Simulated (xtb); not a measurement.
Frequency calculation of CH2BrClOSi

CH2BrClOSi, SMILES ClC1(Br)O[SiH2]1, computed with GFN2-xTB (xtb 6.7.1 later snapshot).

The geometry was optimised with GFN2-xTB.

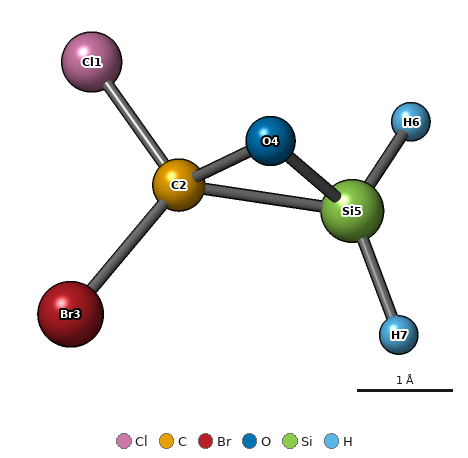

Figure 1. The input geometry (ball-and-stick view, seen at a tilt; atoms are numbered from 1 in the order of the input). Bond lengths as drawn: Br–C 1.93 Å, C–Cl 1.75 Å, C–O 1.42 Å, C–Si 1.87 Å, H–Si 1.44 Å and O–Si 1.66 Å.

### Input (struc.xyz)
```
7

Cl    -0.37044    -1.56181     1.66068
C     -0.16467    -0.77688     0.11039
Br    -0.71372    -1.90450    -1.35856
O      1.13948    -0.25749    -0.07889
Si     0.12578     1.05708    -0.09432
H      0.15498     1.80564     1.13750
H     -0.11020     1.57006    -1.42249
```

Launch command:
```bash
xtb struc.xyz --raman --hess --uhf 0 --ptb --parallel 1 > struc.out
```

### Output
```
* xtb version 6.7.1
   ID    Z sym.   atoms
    1   17 Cl     1
    2    6 C      2
    3   35 Br     3
    4    8 O      4
    5   14 Si     5
    6    1 H      6, 7

           -------------------------------------------------
          |                Calculation Setup                |
           -------------------------------------------------

          program call               : xtb struc.xyz --raman --hess --uhf 0 --ptb --parallel 1
          coordinate file            : struc.xyz
          omp threads                :                     1

           -------------------------------------------------
          |                 G F N 2 - x T B                 |
           -------------------------------------------------

      * Hamiltonian:
        H0-scaling (s, p, d)           1.850000    2.230000    2.230000
        zeta-weighting                 0.500000
      * Dispersion:
        s8                             2.700000
        a1                             0.520000
        a2                             5.000000
        s9                             5.000000
      * Repulsion:
        kExp                           1.500000    1.000000
        rExp                           1.000000
      * Coulomb:
        alpha                          2.000000
        third order                    shell-resolved
        anisotropic                    true
        a3                             3.000000
        a5                             4.000000
        cn-shift                       1.200000
        cn-exp                         4.000000
        max-rad                        5.000000

          ...................................................
          :                      SETUP                      :
          :.................................................:
          :  # basis functions                  40          :
          :  # atomic orbitals                  37          :
          :  # shells                           15          :
          :  # electrons                        30          :
          :  max. iterations                   250          :
          :  Hamiltonian                  GFN2-xTB          :
          :  restarted?                      false          :
          :  GBSA solvation                  false          :
          :  PC potential                    false          :
          :  electronic temp.          300.0000000     K    :
          :  accuracy                    1.0000000          :
          :  -> integral cutoff          0.2500000E+02      :
          :  -> integral neglect         0.1000000E-07      :
          :  -> SCF convergence          0.1000000E-05 Eh   :
          :  -> wf. convergence          0.1000000E-03 e    :
          :  Broyden damping             0.4000000          :
          :  net charge                          0          :
          :  unpaired electrons                  0          :
          ...................................................

 iter      E             dE          RMSdq      gap      omega  full diag
   1    -17.5367363 -0.175367E+02  0.998E+00    3.69       0.0  T
   2    -17.6355035 -0.987672E-01  0.555E+00    2.99       1.0  T
   3    -17.6354396  0.639500E-04  0.373E+00    3.48       1.0  T
   4    -17.6396970 -0.425739E-02  0.152E+00    3.16       1.0  T
   5    -17.6421866 -0.248964E-02  0.134E+00    3.35       1.0  T
   6    -17.6450947 -0.290809E-02  0.314E-01    3.30       1.0  T
   7    -17.6452919 -0.197256E-03  0.226E-01    3.26       1.0  T
   8    -17.6453650 -0.730082E-04  0.142E-01    3.27       1.0  T
   9    -17.6454044 -0.394250E-04  0.626E-02    3.27       1.0  T
  10    -17.6454144 -0.100488E-04  0.254E-02    3.27       1.5  T
  11    -17.6454152 -0.801960E-06  0.200E-02    3.27       1.9  T
  12    -17.6454163 -0.107394E-05  0.105E-02    3.27       3.6  T
  13    -17.6454165 -0.240623E-06  0.786E-03    3.27       4.8  T
  14    -17.6454167 -0.128050E-06  0.200E-03    3.27      18.9  T
  15    -17.6454167 -0.489654E-08  0.892E-04    3.27      42.4  T
  16    -17.6454167 -0.242834E-08  0.423E-04    3.27      89.4  T

   *** convergence criteria satisfied after 16 iterations ***

         #    Occupation            Energy/Eh            Energy/eV
      -------------------------------------------------------------
         1        2.0000           -1.0727665             -29.1915
       ...           ...                  ...                  ...
         9        2.0000           -0.4928641             -13.4115
        10        2.0000           -0.4744736             -12.9111
        11        2.0000           -0.4708713             -12.8131
        12        2.0000           -0.4432932             -12.0626
        13        2.0000           -0.4293517             -11.6833
        14        2.0000           -0.4219581             -11.4821
        15        2.0000           -0.3984524             -10.8424 (HOMO)
        16                         -0.2782070              -7.5704 (LUMO)
        17                         -0.2378199              -6.4714
        18                         -0.2197189              -5.9789
        19                         -0.1757315              -4.7819
        20                         -0.1725415              -4.6951
       ...                                ...                  ...
        37                          0.8160701              22.2064
      -------------------------------------------------------------
                  HL-Gap            0.1202454 Eh            3.2720 eV
             Fermi-level           -0.3383297 Eh           -9.2064 eV

 SCC (total)                   0 d,  0 h,  0 min,  0.006 sec
 SCC setup                      ...        0 min,  0.000 sec (  0.920%)
 Dispersion                     ...        0 min,  0.000 sec (  0.365%)
 classical contributions        ...        0 min,  0.000 sec (  0.078%)
 integral evaluation            ...        0 min,  0.001 sec ( 12.909%)
 iterations                     ...        0 min,  0.004 sec ( 64.808%)
 molecular gradient             ...        0 min,  0.001 sec ( 19.963%)
 printout                       ...        0 min,  0.000 sec (  0.807%)

         :::::::::::::::::::::::::::::::::::::::::::::::::::::
         ::                     SUMMARY                     ::
         :::::::::::::::::::::::::::::::::::::::::::::::::::::
         :: total energy             -17.581478693958 Eh    ::
         :: gradient norm              0.000059326270 Eh/a0 ::
         :: HOMO-LUMO gap              3.272043851113 eV    ::
         ::.................................................::
         :: SCC energy               -17.645414497984 Eh    ::
         :: -> isotropic ES            0.048504985194 Eh    ::
         :: -> anisotropic ES         -0.005304012566 Eh    ::
         :: -> anisotropic XC         -0.005779294697 Eh    ::
         :: -> dispersion             -0.005979156629 Eh    ::
         :: repulsion energy           0.063935804026 Eh    ::
         :: add. restraining           0.000000000000 Eh    ::
         :: total charge               0.000000000000 e     ::
         :::::::::::::::::::::::::::::::::::::::::::::::::::::

           -------------------------------------------------
          |                Numerical Hessian                |
           -------------------------------------------------
step length          :   0.00500
SCC accuracy         :   0.30000
Hessian scale factor :   1.00000
frozen atoms in %    :   0.00000    0
RMS gradient         :   0.00006
estimated CPU  time      0.00 min
Hessian matrix computed using GFN2-xTB.

           -------------------------------------------------
          |                      P T B                      |
           -------------------------------------------------

                              @@@ @

Calculating vibrational intensities using PTB ...
estimated CPU  time      0.01 min
... done.

writing file <hessian>, containing the non-mass-weighted Hessian matrix in atomic units (Eₕ/Bohr²).

 projected vibrational frequencies (cm⁻¹)
eigval :       -0.00    -0.00    -0.00    -0.00     0.00     0.00
eigval :      131.37   190.97   272.41   291.67   360.41   410.82
eigval :      532.47   579.87   691.37   700.73   761.75   858.71
eigval :     1081.69  2446.52  2464.13
           -------------------------------------------------
          |                Property Printout                |
           -------------------------------------------------

    * Orbital Energies and Occupations

         #    Occupation            Energy/Eh            Energy/eV
      -------------------------------------------------------------
         1        2.0000           -1.0727667             -29.1915
       ...           ...                  ...                  ...
         3        2.0000           -0.8260053             -22.4767
         4        2.0000           -0.6840568             -18.6141
         5        2.0000           -0.6264618             -17.0469
         6        2.0000           -0.5637835             -15.3413
         7        2.0000           -0.5535577             -15.0631
         8        2.0000           -0.5383995             -14.6506
         9        2.0000           -0.4928624             -13.4115
        10        2.0000           -0.4744729             -12.9111
        11        2.0000           -0.4708706             -12.8130
        12        2.0000           -0.4432929             -12.0626
        13        2.0000           -0.4293508             -11.6832
        14        2.0000           -0.4219572             -11.4820
        15        2.0000           -0.3984509             -10.8424 (HOMO)
        16                         -0.2782049              -7.5703 (LUMO)
        17                         -0.2378180              -6.4714
        18                         -0.2197175              -5.9788
        19                         -0.1757292              -4.7818
        20                         -0.1725395              -4.6950
        21                         -0.1336400              -3.6365
        22                         -0.1134478              -3.0871
        23                         -0.0283936              -0.7726
        24                          0.0000624               0.0017
        25                          0.0007751               0.0211
        26                          0.0011580               0.0315
       ...                                ...                  ...
        37                          0.8160719              22.2064
      -------------------------------------------------------------
                  HL-Gap            0.1202461 Eh            3.2721 eV
             Fermi-level           -0.3383279 Eh           -9.2064 eV

     #   Z          covCN         q      C6AA      α(0)
     1  17          1.119    -0.160   104.173    15.615
     2   6          3.534     0.154    19.151     6.426
     3  35          1.190    -0.144   189.044    22.169
     4   8          1.650    -0.369    20.269     6.078
     5  14          3.569     0.535    97.753    19.020
     6   1          0.923    -0.012     3.281     2.832
     7   1          0.923    -0.004     3.120     2.762

 Mol. C6AA /au·bohr⁶  :       2116.623841
 Mol. C8AA /au·bohr⁸  :      98029.492368
 Mol. α(0) /au        :         74.902648

Wiberg/Mayer (AO) data.
largest (>0.10) Wiberg bond orders for each atom

 ---------------------------------------------------------------------------
     #   Z sym  total        # sym  WBO       # sym  WBO       # sym  WBO
 ---------------------------------------------------------------------------
     1  17      1.098 --     2      0.968
     2   6      3.768 --     4      1.002     3      0.971     1      0.968
                             5      0.766
     3  35      1.103 --     2      0.971
     4   8      2.224 --     5      1.077     2      1.002
     5  14      3.678 --     4      1.077     7      0.874     6      0.873
                             2      0.766
     6   1      1.000 --     5      0.873
     7   1      1.000 --     5      0.874
 ---------------------------------------------------------------------------

Topologies differ in total number of bonds
Writing topology from bond orders to xtbtopo.mol

molecular dipole:
                 x           y           z       tot (Debye)
 q only:       -0.413       1.960      -0.155
   full:        0.104       1.975       0.510       5.191
molecular quadrupole (traceless):
                xx          xy          yy          xz          yz          zz
 q only:       -0.189      -0.493       1.246      -0.110      -0.274      -1.057
  q+dip:       -0.452      -3.183       1.297      -1.919      -5.012      -0.844
   full:       -0.516      -2.131       2.209      -1.953      -4.934      -1.693

           -------------------------------------------------
          |               Frequency Printout                |
           -------------------------------------------------
 projected vibrational frequencies (cm⁻¹)
eigval :       -0.00    -0.00    -0.00    -0.00     0.00     0.00
eigval :      131.37   190.97   272.41   291.67   360.41   410.82
eigval :      532.47   579.87   691.37   700.73   761.75   858.71
eigval :     1081.69  2446.52  2464.13
 reduced masses (amu)
    1:     12.14    2:     15.68    3:     25.21    4:     33.47    5:     30.14    6:     13.82
    7:      6.15    8:     23.74    9:      5.18   10:      8.25   11:      1.95   12:      2.77
   13:      1.30   14:      1.22   15:      2.86   16:      3.44   17:      1.69   18:     12.12
   19:     12.70   20:      1.03   21:      1.05
 IR intensities (km·mol⁻¹)
    1:      0.97    2:      0.92    3:      0.38    4:      0.60    5:      0.14    6:      0.44
    7:      1.17    8:      3.15    9:      2.86   10:     24.28   11:     16.15   12:     11.04
   13:     54.89   14:     79.91   15:    227.42   16:    193.11   17:     12.83   18:     49.08
   19:    132.46   20:     42.04   21:     75.94
 Raman intensities (Ä⁴*amu⁻¹)
    1:      0.13    2:      0.71    3:      0.88    4:      0.80    5:      0.01    6:      0.39
    7:      1.93    8:      3.08    9:      4.17   10:     10.54   11:     15.42   12:     16.32
   13:     22.31   14:      8.09   15:     12.88   16:      8.58   17:     17.18   18:     38.21
   19:      9.56   20:    239.88   21:    129.02
 output can be read by thermo (or use thermo option).
 writing <g98.out> molden fake output.
 recommended (thermochemical) frequency scaling factor: 1.0
Molecule has no symmetry elements
It seems to be the C1 point group
           -------------------------------------------------
          |             Thermodynamic Functions             |
           -------------------------------------------------

c1  symmetry found (for desy threshold:  0.10E+00) used in thermo

          ...................................................
          :                      SETUP                      :
          :.................................................:
          :  # frequencies                          15      :
          :  # imaginary freq.                       0      :
          :  linear?                             false      :
          :  only rotor calc.                    false      :
          :  symmetry                               c1      :
          :  rotational number                       1      :
          :  scaling factor                  1.0000000      :
          :  rotor cutoff                   50.0000000 cm⁻¹ :
          :  imag. cutoff                  -20.0000000 cm⁻¹ :
          :.................................................:

    mode    ω/cm⁻¹     T·S(HO)/kcal·mol⁻¹    T·S(FR)/kcal·mol⁻¹   T·S(vib)
   ------------------------------------------------------------------------
       1    131.37    -0.87236 ( 97.94%)    -0.77027 (  2.06%)    -0.87027
       2    190.97    -0.66141 ( 99.53%)    -0.65948 (  0.47%)    -0.66140
       3    272.41    -0.47134 ( 99.89%)    -0.55428 (  0.11%)    -0.47143
       4    291.67    -0.43656 ( 99.91%)    -0.53404 (  0.09%)    -0.43665
   ------------------------------------------------------------------------

   temp. (K)  partition function   enthalpy   heat capacity  entropy
                                   cal/mol     cal/K/mol   cal/K/mol   J/K/mol
 298.15  VIB   11.7                 2238.950     15.665     12.389
         ROT  0.427E+06              888.727      2.981     28.746
         INT  0.500E+07             3127.678     18.646     41.135
         TR   0.699E+26             1481.212      4.968     41.360
         TOT                        4608.8903    23.6136    82.4954   345.1606

       T/K    H(0)-H(T)+PV         H(T)/Eh          T*S/Eh         G(T)/Eh
   ------------------------------------------------------------------------
    298.15    0.734473E-02    0.341699E-01    0.391962E-01   -0.502631E-02
   ------------------------------------------------------------------------

         :::::::::::::::::::::::::::::::::::::::::::::::::::::
         ::                  THERMODYNAMIC                  ::
         :::::::::::::::::::::::::::::::::::::::::::::::::::::
         :: total free energy         -17.586505004804 Eh   ::
         ::.................................................::
         :: total energy              -17.581478694090 Eh   ::
         :: zero point energy           0.026825160834 Eh   ::
         :: G(RRHO) w/o ZPVE           -0.031851471548 Eh   ::
         :: G(RRHO) contrib.           -0.005026310714 Eh   ::
         :::::::::::::::::::::::::::::::::::::::::::::::::::::

           -------------------------------------------------
          | TOTAL ENERGY              -17.581478694090 Eh   |
          | TOTAL ENTHALPY            -17.547308799064 Eh   |
          | TOTAL FREE ENERGY         -17.586505004804 Eh   |
          | GRADIENT NORM               0.000058752093 Eh/α |
          | HOMO-LUMO GAP               3.272062701505 eV   |
           -------------------------------------------------

------------------------------------------------------------------------
------------------------------------------------------------------------
 total:
 *  cpu-time:     0 d,  0 h,  0 min,  0.994 sec
 * ratio c/w:     1.000 speedup
 SCF:
 *  cpu-time:     0 d,  0 h,  0 min,  0.006 sec
 * ratio c/w:     1.000 speedup
 analytical hessian:
 *  cpu-time:     0 d,  0 h,  0 min,  0.981 sec
 * ratio c/w:     1.000 speedup
```

### Standard error
```
normal termination of xtb
```

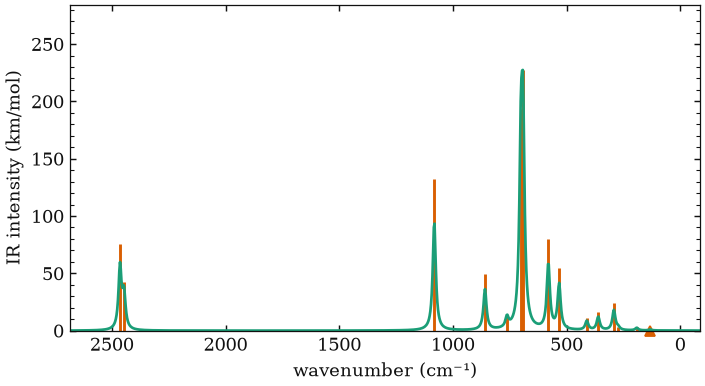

Figure 2. Harmonic infrared spectrum, unscaled: sticks (degenerate modes added up, dark ones marked on the axis) with a Lorentzian envelope of 16 cm⁻¹ full width, scaled to the tallest stick. 15 modes from 131 to 2464 cm⁻¹, none imaginary. The strongest line is at 691 cm⁻¹ (227 km/mol). All modes, in cm⁻¹ (km/mol): 131 (1.2), 191 (3.1), 272 (2.9), 292 (24), 360 (16.1), 411 (11.0), 532 (55), 580 (80), 691 (227), 701 (193), 762 (12.8), 859 (49), 1082 (132), 2447 (42), 2464 (76).

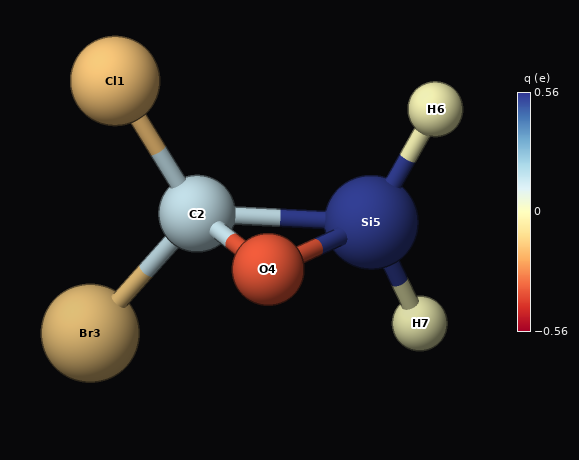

Figure 3. Mulliken charges, as the colour of each atom (ball-and-stick view, seen at a tilt; atoms are numbered from 1 in the order of the input). By element: Cl −0.16, C +0.15, Br −0.14, O −0.37, Si +0.54 and H −0.01 to 0.00 e.

### Results in brief

```tsv
quantity	value
outcome	converged
electrons treated	30
total energy	−17.581479 hartree
dispersion energy	−0.005979 hartree
basis functions	40
HOMO	−10.84 eV
LUMO	−7.57 eV
zero-point energy	0.026825 hartree
dipole moment	5.19 D
wavenumbers, lowest and highest	131 and 2464 cm⁻¹
hardware	1 thread of Arm Neoverse V2, 24 GiB of memory available, shared host
wall time	1.1 s
peak memory	0.072 GiB
```
